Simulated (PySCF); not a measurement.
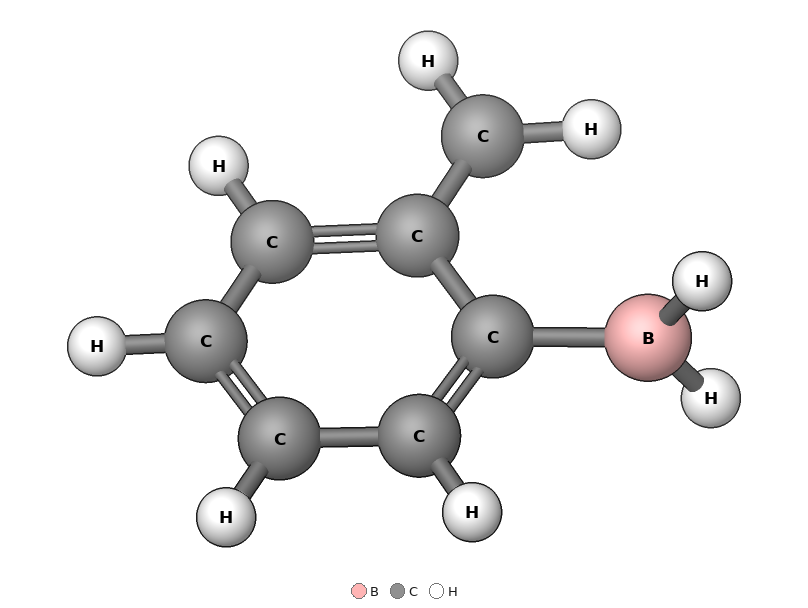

The species has charge +1 and is a spin singlet. The computed structure is the end point of a GFN2-xTB optimisation. No frequency run is at hand to confirm it as a minimum. Method: B3LYP/def2-SVPD, gas phase (PySCF 2.14.0). Excitations: vertical, linear response.

Computed properties:

The species is C₇H₈B⁺ (`Bc1ccccc1[CH2+]`).
- HOMO energy (Kohn–Sham orbital): −12.25 eV
- LUMO energy (Kohn–Sham orbital): −8.90 eV
- HOMO–LUMO gap: 3.35 eV
- mean static polarisability: 92.0 bohr³
- lowest vertical singlet excitation: 2.75 eV
- its oscillator strength: 0.046
- brightest of the 8 lowest singlets: 4.71 eV
- its oscillator strength: 0.25

The geometry is semi-empirical. Around B such bond lengths and angles can be off by a tenth of an ångström or more and by several degrees, and values that hang on the shape move with them.

The TDDFT B3LYP/def2-SVPD run behind this (16 atoms in its input) took 35 s (wall time) on one thread of Arm Neoverse V1, with a peak memory of 0.94 GiB. The host was shared with other jobs, which can slow a run.
